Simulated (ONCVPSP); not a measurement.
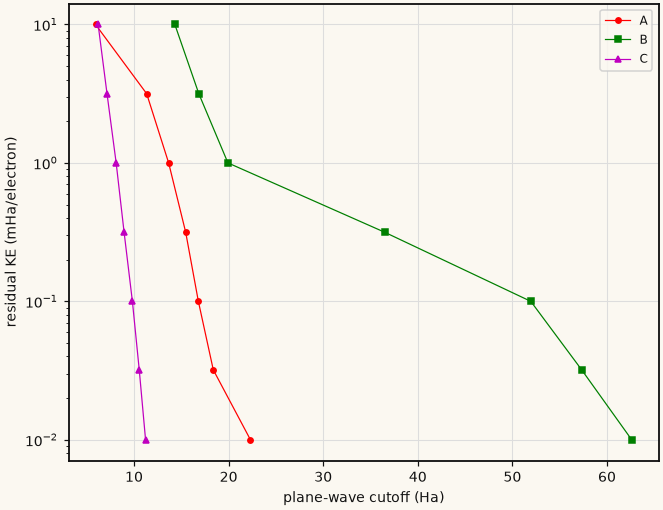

The residual kinetic energy of the 6p wave for 3 variants of one potential.

Base settings:

Input of ONCVPSP 4.0.1:

```
# ATOM AND REFERENCE CONFIGURATION
# atsym  z   nc   nv     iexc    psfile
  Lr 103.00   13    5        4      upf
#
#   n    l    f
    1    0    2.00
    2    0    2.00
    2    1    6.00
    3    0    2.00
    3    1    6.00
    3    2   10.00
    4    0    2.00
    4    1    6.00
    4    2   10.00
    4    3   14.00
    5    0    2.00
    5    1    6.00
    5    2   10.00
    5    3   14.00
    6    0    2.00
    6    1    6.00
    7    0    2.00
    7    1    1.00
#
# PSEUDOPOTENTIAL AND OPTIMIZATION
# lmax
    3
#
#   l,   rc,      ep,       ncon, nbas, qcut
    0    1.90    0.00    3    7    8.10
    1    2.25    0.00    4    7    6.20
    2    1.90    0.06    4    9    4.80
    3    1.40    0.00    3    7   11.10
#
# LOCAL POTENTIAL
# lloc, lpopt,  rc(5),   dvloc0
    4    5    1.30    0.00
#
# VANDERBILT-KLEINMAN-BYLANDER PROJECTORs
# l, nproj, debl
    0    2    1.30
    1    3    3.50
    2    1    1.10
    3    2    2.90
#
# MODEL CORE CHARGE
# icmod, fcfact, rcfact
    3    6.00    1.40
#
# LOG DERIVATIVE ANALYSIS
# epsh1, epsh2, depsh
   -4.00    5.00    0.02
#
# OUTPUT GRID
# rlmax, drl
    6.00    0.01
#
# TEST CONFIGURATIONS
# ncnf
    4
# nvcnf
#   n    l    f
    5
    5    3   14.00
    6    0    2.00
    6    1    6.00
    7    0    2.00
    7    1    0.00
#
    5
    5    3   14.00
    6    0    2.00
    6    1    6.00
    7    0    1.00
    7    1    0.00
#
    5
    5    3   14.00
    6    0    2.00
    6    1    6.00
    7    0    0.00
    7    1    0.00
#
    5
    5    3   13.00
    6    0    2.00
    6    1    6.00
    7    0    0.00
    7    1    0.00
#
```

Command:
```bash
oncvpsp.x < Lr.dat > Lr.out
```

Functional and relativity: PBE, scalar-relativistic.

In the d channel the program set the typed energies aside and used 0.050 Ha.

**The variants differ in the radius of the p channel: 1.60 bohr, 2.00 bohr, 2.60 bohr. Which curve belongs to which value?**

A: 2.00 bohr; B: 1.60 bohr; C: 2.60 bohr.

**What did the other tests of these runs give?**

A: loose cutoff 54 Ha; bound ghosts flagged none; 2 of 4 tests not solved. B: loose cutoff 54 Ha; bound ghosts flagged none; 2 of 4 tests not solved. C: loose cutoff 54 Ha; bound ghosts flagged none; 2 of 4 tests not solved. The loose cutoff is the first of the cutoffs at which the residual kinetic energy of the hardest occupied pseudo-wave falls to 1 and 0.1 mHa per electron.

Run times: 4 timed runs behind this took 4.5 to 4.6 s of wall time each, on one thread (processor not recorded).
